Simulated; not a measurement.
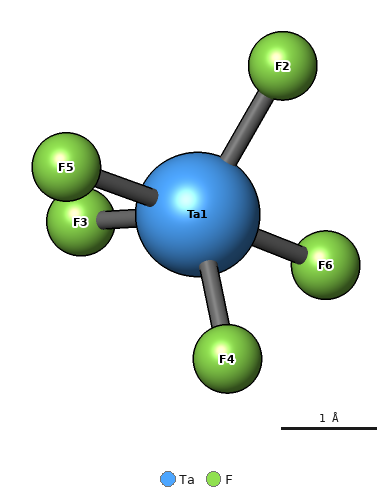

The structure as given in the input (ball-and-stick view of the molecule without its box, seen at a tilt; atoms are numbered from 1 in the order of the input).

## Geometry relaxation, with input and output: TaF$_{5}$

TaF$_{5}$ (molecule in a box, 6 atoms in the cell), computed with DFT PBE, scalar-relativistic, plane waves, PAW, no spin polarisation.

It belongs to a series of runs on one base structure; here: gas reference in a box. Figures and captions count atoms from 1; the log counts them from 0 in places.

Input
```yaml
crystal:
  lattice:
    - [14.0, 0.0, 0.0]
    - [0.0, 14.5, 0.0]
    - [0.0, 0.0, 15.0]
  atoms:
    - { symbol: Ta, position: [0.4684182249, 0.499336409, 0.4995625818] }
    - { symbol: F, position: [0.5993487149, 0.5003551428, 0.4983803372] }
    - { symbol: F, position: [0.4020757009, 0.6103202363, 0.5001273891] }
    - { symbol: F, position: [0.4006512851, 0.3896797637, 0.4985412692] }
    - { symbol: F, position: [0.4670276802, 0.4994934449, 0.6246705426] }
    - { symbol: F, position: [0.4664723416, 0.499639394, 0.3753294574] }
  symmetry: { detect: false }
basis:
  ecutwfc: 420
kpoints:
  mp_grid: { grid: [1, 1, 1] }
hamiltonian:
  xc: pbe
scf:
  occupations: { method: gaussian, width: 0.005 }
output:
  forces: true
  eigenvalues: true
relax:
  adjacent_minimum: "off"
  f_tol: 0.01
  max_steps: 120
```

Run on 4 threads of Arm Neoverse V1, 24 GiB of memory available, shared host.

Command:
```bash
dft run input.yaml --threads 4 --pin off --max-ram 11264MiB --backend cpu --events-out ev --progress --plain --runs-dir out
```

Log
```
Engine: dft, aarch64-unknown-linux-gnu
Pseudopotentials: kind: paw
Pseudopotential: Ta, paw, valence charge 13, recommended cutoff 420 eV (normal), Ta.paw
Pseudopotential: F, paw, valence charge 7, recommended cutoff 420 eV (normal), F.paw
Functional definition: PBE
  parameter kappa = 0.804
  parameter beta = 0.06672455060314922
  exchange = pbe_x(kappa = kappa, mu = beta*pi^2/3)
  correlation = pbe_c(beta = beta)
Crystal: 6 atoms, lattice volume = 3045.000 Å³
Basis set: ecut = 420 eV, 59533 PW (Γ), exchange–correlation on 192×200×216 points (8 copies of the dense FFT grid, shifted against one another)
Bands: 30, of which v1, the nominal top of the filled ones, is band 24 counted from 1 (23 counted from 0)
Symmetry: 1 space group operations
k-points: 1
Non-local potential: Ta, projectors of the file, l = 0: 3, l = 1: 2, l = 2: 2, l = 3: 1
Non-local potential: F, projectors of the file, l = 0: 2, l = 1: 2, l = 2: 1
PAW form: soft (Blöchl's): semilocal exchange-correlation on the pseudo side does not see the compensation charge
PAW one-centre angular grid: Ta, 590 points (default); XC on 64 Gauss nodes
PAW one-centre angular grid: F, 110 points (default); XC on 64 Gauss nodes
Initial density: superposition of atomic densities (neutral atoms: chi_scale 0, normalization atom), corrected by the library's trained network
Initial wavefunctions: pseudopotential atomic-orbital guess
Functional: x = pbe(κ = 0.804, μ = 0.2195149727645171), c = pbe(β = 0.06672455060314922)
SCF iter   1: F=—  HF=-13979.073368 eV  |F-HF|=—  |Δ(HF+E_count)|=         —  Δρ=9.69e-4  dr2=3.21e-2  ethr=1.77e-3  ⟨swp⟩=8.0  Hψ=155  notcnv=0
preconditioner: auto → Resta (q_TF=auto, 1.366 Å⁻¹)  ε∞=1.2  [insulator: Δε(μ)=6.956 eV  Ē_g=9.471 eV  σ=0.005 eV  W_gap=1.00  n_scr=134 (ndim 8)  ℏωp=3.7 eV  f_vac=0.947  D(μ)=0.00/eV (n_scr^D=0)  ε∞_Penn≈1.2  vacuum switching on, ρ_ref=6.5e-3 e/Å³]
SCF iter   2: F=—  HF=-13979.078778 eV  |F-HF|=—  |Δ(HF+E_count)|=   5.41e-3  Δρ=8.38e-4  dr2=1.73e-2  ethr=6.69e-5  ⟨swp⟩=4.0  Hψ=67  notcnv=0  defer=1
SCF iter   3: F=—  HF=-13979.076597 eV  |F-HF|=—  |Δ(HF+E_count)|=   2.18e-3  Δρ=2.83e-4  dr2=1.52e-3  ethr=3.61e-5  ⟨swp⟩=3.0  Hψ=54  notcnv=0  defer=1
SCF iter   4: F=—  HF=-13979.079142 eV  |F-HF|=—  |Δ(HF+E_count)|=   2.55e-3  Δρ=5.99e-5  dr2=9.59e-5  ethr=3.18e-6  ⟨swp⟩=5.0  Hψ=52  notcnv=0  defer=1
SCF iter   5: F=—  HF=-13979.079579 eV  |F-HF|=—  |Δ(HF+E_count)|=   4.36e-4  Δρ=1.72e-5  dr2=7.50e-6  ethr=2.00e-7  ⟨swp⟩=4.0  Hψ=52  notcnv=0  defer=1
iter 6 did not close the SCF: its close was put off until two iterations running show no level that it waits for move by more than its bar (scf_convergence_deferred on its scf_iter line)
SCF iter   6: F=-13979.079601 eV  HF=-13979.079600 eV  |F-HF|=1.28e-6  |Δ(HF+E_count)|=   2.06e-5  Δρ=9.85e-6  dr2=1.77e-6  ethr=5.21e-9  ⟨swp⟩=19.0  Hψ=169  notcnv=0
iter 7 did not close the SCF: its close was put off until two iterations running show no level that it waits for move by more than its bar (scf_convergence_deferred on its scf_iter line)
SCF iter   7: F=-13979.079602 eV  HF=-13979.079601 eV  |F-HF|=2.81e-7  |Δ(HF+E_count)|=   1.85e-6  Δρ=2.94e-6  dr2=1.62e-7  ethr=3.70e-9  ⟨swp⟩=9.0  Hψ=128  notcnv=0
SCF iter   8: F=-13979.079602 eV  HF=-13979.079602 eV  |F-HF|=2.30e-9  |Δ(HF+E_count)|=   3.58e-7  Δρ=7.29e-7  dr2=1.12e-8  ethr=3.38e-10  ⟨swp⟩=9.0  Hψ=105  notcnv=0
SCF 1 converged in 8 iterations: F = -13979.079602 eV  dr2 = 1.12e-8
  greatest PAW one-centre occupation: 0.999 electrons in one spin orbital (limit 2), on the Ta atom at site 0 (counted from 0), in its partial waves of l = 0
relax step   1: F+E_penalty+E_count = -13979.07960175 eV  Δ(F+E_penalty+E_count) = +0.000e0 eV  max|allowed force component| = 8.889e-1 eV/Å  Δτ_max = 0.0000 Å  (8 SCF iters, dr2 threshold 2.50e-6 eV, accepted)
Initial density: handed on by an earlier stage of this run
Initial wavefunctions: those handed on with the density
iter 1 solved again at ethr=3.27e-5 eV; its pass at ethr=3.10e-3 eV (dr2=1.57e-2 eV) is discarded
SCF iter   1: F=—  HF=-13979.113971 eV  |F-HF|=—  |Δ(HF+E_count)|=         —  Δρ=6.08e-4  dr2=1.62e-2  ethr=3.27e-5  ⟨swp⟩=3.0  Hψ=96  notcnv=0  defer=1
preconditioner: auto → Resta (q_TF=auto, 1.366 Å⁻¹)  ε∞=1.2  [insulator: Δε(μ)=6.754 eV  Ē_g=9.323 eV  σ=0.005 eV  W_gap=1.00  n_scr=134 (ndim 8)  ℏωp=3.7 eV  f_vac=0.945  D(μ)=0.00/eV (n_scr^D=0)  ε∞_Penn≈1.2  vacuum switching on, ρ_ref=6.3e-3 e/Å³]
SCF iter   2: F=—  HF=-13979.109272 eV  |F-HF|=—  |Δ(HF+E_count)|=   4.70e-3  Δρ=4.40e-4  dr2=3.94e-3  ethr=3.27e-5  ⟨swp⟩=4.0  Hψ=55  notcnv=0  defer=1
SCF iter   3: F=—  HF=-13979.108558 eV  |F-HF|=—  |Δ(HF+E_count)|=   7.14e-4  Δρ=1.93e-4  dr2=8.87e-4  ethr=8.20e-6  ⟨swp⟩=3.0  Hψ=59  notcnv=0  defer=1
SCF iter   4: F=—  HF=-13979.108409 eV  |F-HF|=—  |Δ(HF+E_count)|=   1.49e-4  Δρ=7.97e-5  dr2=1.38e-4  ethr=1.85e-6  ⟨swp⟩=2.0  Hψ=49  notcnv=0  defer=1
SCF iter   5: F=-13979.108392 eV  HF=-13979.108396 eV  |F-HF|=3.95e-6  |Δ(HF+E_count)|=   1.32e-5  Δρ=2.37e-5  dr2=9.75e-6  ethr=1.03e-7  ⟨swp⟩=16.0  Hψ=163  notcnv=0
SCF 2 converged in 5 iterations: F = -13979.108392 eV  dr2 = 9.75e-6
relax step   2: F+E_penalty+E_count = -13979.10839225 eV  Δ(F+E_penalty+E_count) = -2.879e-2 eV  max|allowed force component| = 1.616e-1 eV/Å  Δτ_max = 0.0296 Å  (5 SCF iters, dr2 threshold 4.94e-5 eV, accepted)
SCF iter   1: F=—  HF=-13979.108916 eV  |F-HF|=—  |Δ(HF+E_count)|=         —  Δρ=1.01e-4  dr2=3.66e-4  ethr=8.69e-6  ⟨swp⟩=4.0  Hψ=75  notcnv=0  defer=1
preconditioner: auto → Resta (q_TF=auto, 1.366 Å⁻¹)  ε∞=1.2  [insulator: Δε(μ)=6.695 eV  Ē_g=9.299 eV  σ=0.005 eV  W_gap=1.00  n_scr=134 (ndim 8)  ℏωp=3.7 eV  f_vac=0.945  D(μ)=0.00/eV (n_scr^D=0)  ε∞_Penn≈1.2  vacuum switching on, ρ_ref=6.3e-3 e/Å³]
SCF iter   2: F=—  HF=-13979.108918 eV  |F-HF|=—  |Δ(HF+E_count)|=   1.84e-6  Δρ=8.10e-5  dr2=1.06e-4  ethr=7.62e-7  ⟨swp⟩=3.0  Hψ=63  notcnv=0  defer=1
SCF iter   3: F=—  HF=-13979.108906 eV  |F-HF|=—  |Δ(HF+E_count)|=   1.25e-5  Δρ=4.19e-5  dr2=3.98e-5  ethr=2.22e-7  ⟨swp⟩=2.0  Hψ=53  notcnv=0  defer=1
SCF iter   4: F=-13979.108898 eV  HF=-13979.108898 eV  |F-HF|=3.75e-7  |Δ(HF+E_count)|=   8.02e-6  Δρ=9.53e-6  dr2=8.83e-7  ethr=3.40e-9  ⟨swp⟩=10.0  Hψ=153  notcnv=0
SCF 3 converged in 4 iterations: F = -13979.108898 eV  dr2 = 8.83e-7
relax step   3: F+E_penalty+E_count = -13979.10889813 eV  Δ(F+E_penalty+E_count) = -5.059e-4 eV  max|allowed force component| = 2.031e-2 eV/Å  Δτ_max = 0.0034 Å  (4 SCF iters, dr2 threshold 1.63e-6 eV, accepted)
SCF iter   1: F=—  HF=-13979.109000 eV  |F-HF|=—  |Δ(HF+E_count)|=         —  Δρ=1.29e-4  dr2=4.12e-4  ethr=2.86e-5  ⟨swp⟩=3.0  Hψ=64  notcnv=0  defer=1
preconditioner: auto → Resta (q_TF=auto, 1.366 Å⁻¹)  ε∞=1.2  [insulator: Δε(μ)=6.702 eV  Ē_g=9.298 eV  σ=0.005 eV  W_gap=1.00  n_scr=134 (ndim 8)  ℏωp=3.7 eV  f_vac=0.945  D(μ)=0.00/eV (n_scr^D=0)  ε∞_Penn≈1.2  vacuum switching on, ρ_ref=6.3e-3 e/Å³]
SCF iter   2: F=—  HF=-13979.108911 eV  |F-HF|=—  |Δ(HF+E_count)|=   8.93e-5  Δρ=7.16e-5  dr2=9.49e-5  ethr=8.58e-7  ⟨swp⟩=3.0  Hψ=59  notcnv=0  defer=1
SCF iter   3: F=—  HF=-13979.109019 eV  |F-HF|=—  |Δ(HF+E_count)|=   1.09e-4  Δρ=4.95e-5  dr2=5.16e-5  ethr=1.98e-7  ⟨swp⟩=2.0  Hψ=54  notcnv=0  defer=1
SCF iter   4: F=—  HF=-13979.109009 eV  |F-HF|=—  |Δ(HF+E_count)|=   1.05e-5  Δρ=8.68e-6  dr2=6.42e-7  ethr=1.08e-7  ⟨swp⟩=2.0  Hψ=47  notcnv=0  defer=1
SCF iter   5: F=-13979.109009 eV  HF=-13979.109009 eV  |F-HF|=1.32e-8  |Δ(HF+E_count)|=   4.47e-7  Δρ=1.97e-6  dr2=7.41e-8  ethr=2.08e-10  ⟨swp⟩=11.0  Hψ=138  notcnv=0
SCF 4 converged in 5 iterations: F = -13979.109009 eV  dr2 = 7.41e-8
relax step   4: F+E_penalty+E_count = -13979.10900912 eV  Δ(F+E_penalty+E_count) = -1.110e-4 eV  max|allowed force component| = 2.846e-3 eV/Å  Δτ_max = 0.0076 Å  (5 SCF iters, accepted)
```

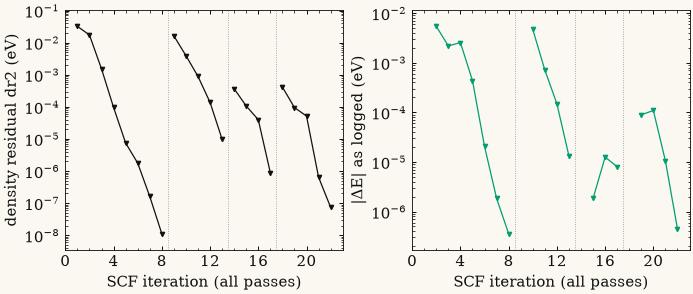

Convergence of the self-consistent field: density residual dr2 and size of the energy change against the SCF iteration. The dotted lines part the SCF passes of the relaxation: geometry steps, rejected trials and re-solves on a re-selected basis. The passes take 8, 5, 4 and 5 iterations.

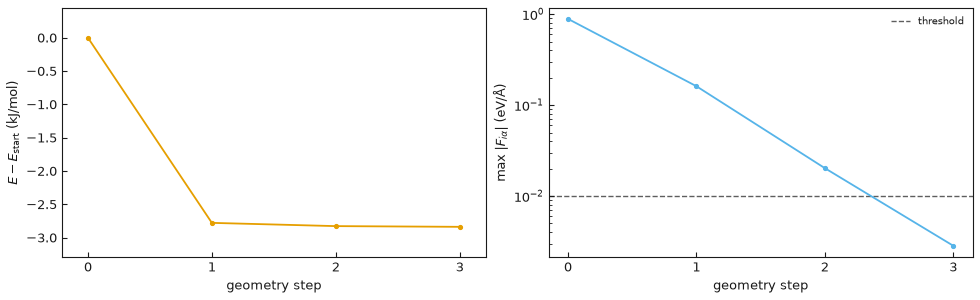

Progress of the relaxation, step by step (the first geometry is step 0 here and step 1 in the log).

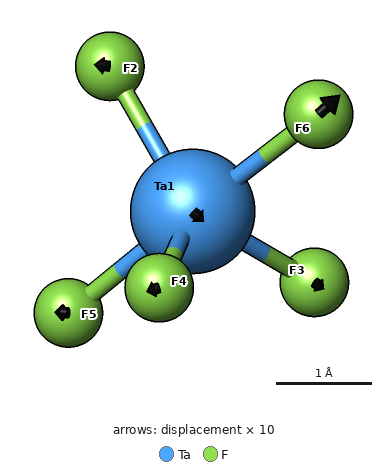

The starting structure with the displacements as black arrows, magnified 10 times (ball-and-stick view of the molecule without its box, seen at a tilt). The two geometries are laid on each other by the best rigid fit. The largest move after the best rigid fit is that of F6, 0.032 Å. By element the largest moves are F 0.032 Å, Ta 0.017 Å. Among the contacts that change: Ta1–F6 1.864 → 1.892 Å, Ta1–F2 1.833 → 1.857 Å, Ta1–F5 1.877 → 1.892 Å, Ta1–F4 1.852 → 1.857 Å. Over 3 geometry steps the energy falls by 2.84 kJ/mol. The largest force component goes from 0.89 to 0.0028 eV/Å. (Atoms are counted from 1 in the order of the input.)

```
SCF converged after 5 iterations
Free energy (F): -13979.109009 eV
Harris-Foulkes:  -13979.109009 eV  (|F-HF|=1.32e-8)
Internal energy: -13979.109009 eV  (E = F + TS)
E sigma→0 (E₀):  -13979.109009 eV
Fermi energy:    -6.532871 eV
--- Per-component energies (eV) ---
  E_band       = -1038.782082
  E_kinetic    = 1386.457121
  E_local      = -15333.329545  (includes V_loc(G=0)·N_el)
  E_nonlocal   = 380.790925
  E_hartree    = 6839.001176
  E_xc         = -612.514197
  E_vxc        = -708.616769  (∫ρ·V_xc dr)
  E_paw        = -9398.296221  (= ΣΔE_a)
  E_vpaw       = -442.100398  (= ΣTr[D̂ρ^β])
  E_aug_tail   = 0.010540  (compensation charges beyond the density's cutoff)
  E_ewald      = 2758.771192
  E_smearing   = -0.000000  (= −TS)
  E_closure    = 0.000000  (closes the sum)
  Σ components = -13979.109009   (vs F -13979.109009, Δ=0.00e0)
--- Forces (eV/Å), atoms counted from 1 ---
  atom   1  Ta    -0.00284265     0.00014935     0.00120429
  atom   2  F      0.00110259    -0.00036124    -0.00036129
  atom   3  F     -0.00047283    -0.00038246     0.00010842
  atom   4  F     -0.00010895     0.00027248    -0.00044108
  atom   5  F      0.00108837     0.00037984     0.00003820
  atom   6  F      0.00125461    -0.00006973    -0.00058523
  max |Σ_I F_I| component: 3.67e-5 eV/Å
--- Band table (eV) ---
  k-point 0: bands = ["-75.9182", "-42.7220", "-42.7215", "-42.5504", "-30.1584", "-29.5843", "-29.5806", "-29.4573", "-28.5880", "-12.7146", "-12.5058", "-12.5042", "-12.1335", "-12.1330", "-12.1256", "-11.0262", "-11.0255", "-10.9432", "-10.8664", "-10.1377", "-10.1375", "-10.0788", "-9.8908", "-9.8877", "-3.1781", "-3.1773", "-2.0915", "-2.0883", "-1.2129", "0.3140"]
--- Relaxed structure (4 steps of the walk, 4 accepted, 0 SCFs on fresh bases) ---
  F+E_penalty+E_count = -13979.10900912 eV   max|allowed force component| = 2.846e-3 eV/Å
  atoms:
    - { symbol: Ta, position: [0.4673432941623088, 0.49980549709564687, 0.49943256567878636] }
    - { symbol: F, position: [0.5999863290317468, 0.4995504375952433, 0.49901976724037145] }
    - { symbol: F, position: [0.4013349819268146, 0.610894058476884, 0.5000131286004696] }
    - { symbol: F, position: [0.4008066428300513, 0.389006563870255, 0.49927925606237755] }
    - { symbol: F, position: [0.46771952862634264, 0.4993289510858019, 0.6255391964164234] }
    - { symbol: F, position: [0.46680317102273583, 0.5002388825761689, 0.3733276633015714] }
```

Trajectory as extended XYZ (Å, eV, eV/Å), 4 frames, from step=1 to step=4
```
6
Lattice="14.0000 0.0000 0.0000 0.0000 14.5000 0.0000 0.0000 0.0000 15.0000" Properties=species:S:1:pos:R:3:forces:R:3 step=1 energy=-13979.07960
Ta    6.5579    7.2404    7.4934   -0.7929   0.2633   0.2780
F     8.3909    7.2552    7.4757    0.8347  -0.0339   0.0372
F     5.6291    8.8496    7.5019   -0.0048   0.0749  -0.0142
F     5.6091    5.6504    7.4781   -0.0824  -0.2816   0.0520
F     6.5384    7.2427    9.3701    0.0385  -0.0415   0.5359
F     6.5306    7.2448    5.6299    0.0069   0.0189  -0.8889
6
Lattice="14.0000 0.0000 0.0000 0.0000 14.5000 0.0000 0.0000 0.0000 15.0000" Properties=species:S:1:pos:R:3:forces:R:3 step=2 energy=-13979.10839
Ta    6.5470    7.2458    7.4901   -0.1614   0.0391   0.1078
F     8.4015    7.2482    7.4859    0.0642  -0.0107  -0.0064
F     5.6266    8.8617    7.4981    0.0367  -0.0614   0.0077
F     5.6142    5.6375    7.4905    0.0356   0.0371  -0.0103
F     6.5402    7.2368    9.3828    0.0109   0.0053  -0.0209
F     6.5264    7.2529    5.6018    0.0149  -0.0099  -0.0782
6
Lattice="14.0000 0.0000 0.0000 0.0000 14.5000 0.0000 0.0000 0.0000 15.0000" Properties=species:S:1:pos:R:3:forces:R:3 step=3 energy=-13979.10890
Ta    6.5442    7.2472    7.4914   -0.0203  -0.0027   0.0187
F     8.4008    7.2457    7.4849   -0.0004  -0.0026   0.0012
F     5.6254    8.8615    7.5007    0.0008  -0.0111  -0.0032
F     5.6159    5.6378    7.4885    0.0060   0.0147   0.0030
F     6.5411    7.2393    9.3836    0.0076  -0.0018  -0.0151
F     6.5286    7.2514    5.6002    0.0063   0.0034  -0.0047
6
Lattice="14.0000 0.0000 0.0000 0.0000 14.5000 0.0000 0.0000 0.0000 15.0000" Properties=species:S:1:pos:R:3:forces:R:3 step=4 energy=-13979.10901
Ta    6.5428    7.2472    7.4915   -0.0028   0.0001   0.0012
F     8.3998    7.2435    7.4853    0.0011  -0.0004  -0.0004
F     5.6187    8.8580    7.5002   -0.0005  -0.0004   0.0001
F     5.6113    5.6406    7.4892   -0.0001   0.0003  -0.0004
F     6.5481    7.2403    9.3831    0.0011   0.0004   0.0000
F     6.5352    7.2535    5.5999    0.0013  -0.0001  -0.0006
```

Summary

| quantity | value |
| --- | --- |
| outcome | converged |
| electrons treated | 48 |
| free energy | −13979.1090 eV |
| Fermi energy | −6.533 eV |
| gap on the k-point mesh | 6.71 eV |
| final volume | 3045.00 Å³ |
| largest force (length of the vector) at the end | 0.003 eV/Å |
| wall time | 13 s (CPU time 49 s) |
| peak memory | 1.4 GiB |

Spin–orbit coupling is left out, which matters for Ta.
